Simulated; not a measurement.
SnH6SO: several calculations on one system

Part 1: Relaxation

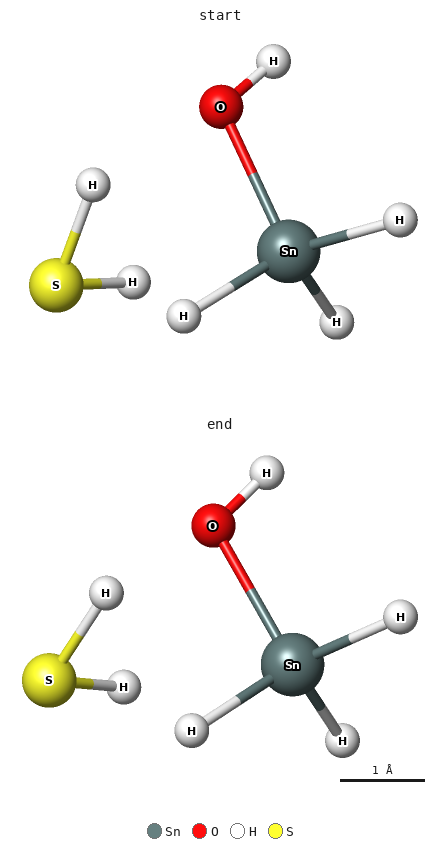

The structure of SnH₆SO before (top) and after (bottom) a relaxation, at one scale.

Style: ball-and-stick. Shown from a free direction.

The run was meant to prepare an end point of a later path (reaction) calculation, from a guessed geometry; whether the relaxed structure still is that end point isn't judged here.

Method: RKS PBE/def2-SVP. (no spin polarisation; force threshold 0.03 eV/Å; at most 50 steps)

Q: Describe what moved and what it gained.

A: The largest move after the best rigid fit is that of the S atom, 0.20 Å. By element the largest moves are S 0.20 Å, O 0.19 Å, H 0.17 Å, Sn 0.08 Å. Among the contacts that change: O–Sn 1.989 → 2.041 Å, H–Sn 1.743 → 1.734 Å. The energy falls by 1.52 kcal/mol in 4 geometry steps. The largest force component goes from 0.97 to 0.027 eV/Å.

Limits of the set-up: the start holds two separate molecules, 2.2 Å apart at their closest, whose relative position is a soft coordinate and is computed without a dispersion correction.

Part 2: Relaxation

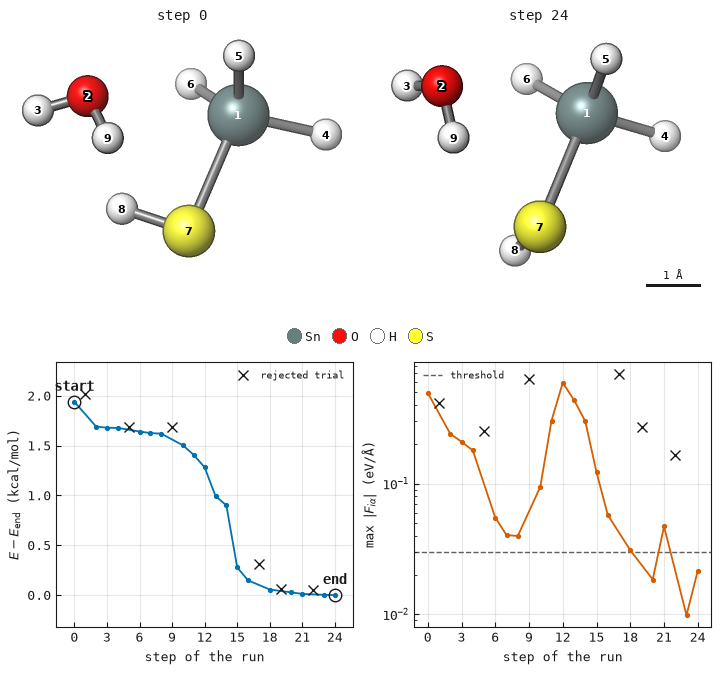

First and last geometry of a relaxation of SnH6SO, with the history of the run. Style: ball-and-stick. Shown at a tilt.

The run was meant to prepare an end point of a later path (reaction) calculation, from a guessed geometry; whether the relaxed structure still is that end point isn't judged here.

The calculation used RKS PBE/def2-SVP. Set-up: no spin polarisation; force threshold 0.03 eV/Å; at most 50 steps.

**Did the run converge, and what did it change?**

It converged. The energy falls by 1.94 kcal/mol in 18 accepted moves (24 points after the start). The largest force component goes from 0.49 to 0.022 eV/Å. The line search rejected the trial steps at points 1, 5, 9, 17, 19, 22 of the run, counted from 0. The forces were under the threshold at step 20 (counted from 0), but the run went on from there. The largest move after the best rigid fit is that of H8, 1.13 Å. Largest moves by element: H 1.13 Å, S 0.42 Å, O 0.30 Å, Sn 0.19 Å. Some distances before and after: Sn1–S7 2.448 → 2.482 Å, O2–H9 0.992 → 0.986 Å, Sn1–H5 1.720 → 1.715 Å. Bond angles that change, for instance: H5–Sn1–S7 111.1° → 106.2°, Sn1–S7–H8 90.1° → 93.4°, H5–Sn1–H6 112.9° → 115.9°. Among other motions, groups turn about Sn1–S7 by about 75°.

Part 3: Path

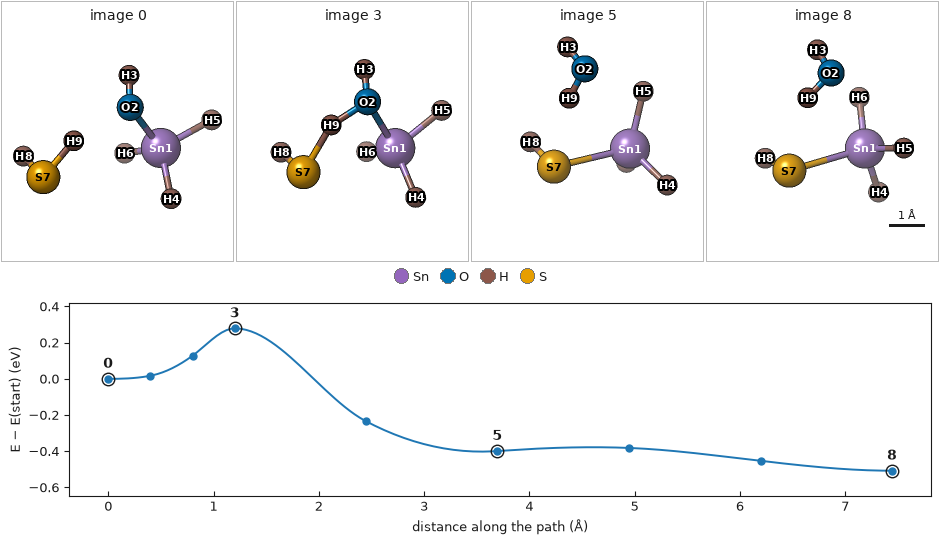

NEB run on SnH$_{6}$SO. Images are numbered from 0 (start) to 8 (end). Style: ball-and-stick. Shown at a tilt.

The calculation used RKS PBE/def2-SVP. Set-up: 7 movable images; climbing image; force threshold 0.05 eV/Å; iteration limit 60; starting path through a guess of the saddle point.

Q: What happens along the path, and what is the barrier?

A: The path has more than one stage, and so few images may leave a stage unresolved. Breaking: S7–H9 (1.38 → 1.63 at the top → 2.40 Å), Sn1–O2 (2.04 → 2.17 at the top → 3.13 Å). Forming: O2–H9 (1.91 → 1.25 at the top → 0.99 Å), Sn1–S7 (3.80 → 2.98 at the top → 2.48 Å). The highest point, image 3, lies 0.28 eV above the start and 0.79 eV above the end; the end is at −0.51 eV relative to the start. The band converged in 24 iterations. The largest component of the band force went from 3.6 to 0.04 eV/Å. The climbing image converged on the top of the path. Its vibrational analysis gives one imaginary mode (623i cm⁻¹), as a transition state must have.

Wall times: PBE/def2-SVP relaxation (2 runs, 9 atoms), 7.7 to 34 s each; PBE/def2-SVP vibrational analysis, 40 s; PBE/def2-SVP path search (9 atoms), 3.4 min. They ran on 2 threads of Arm Neoverse V2. Launch command: `dft run input.yaml --threads 2 --pin off --max-ram 3072MiB --backend cpu --events-out ev --progress --plain --runs-dir out`. This isn't a like-for-like benchmark. The hosts were shared, so the times are rough. The program was a development build.
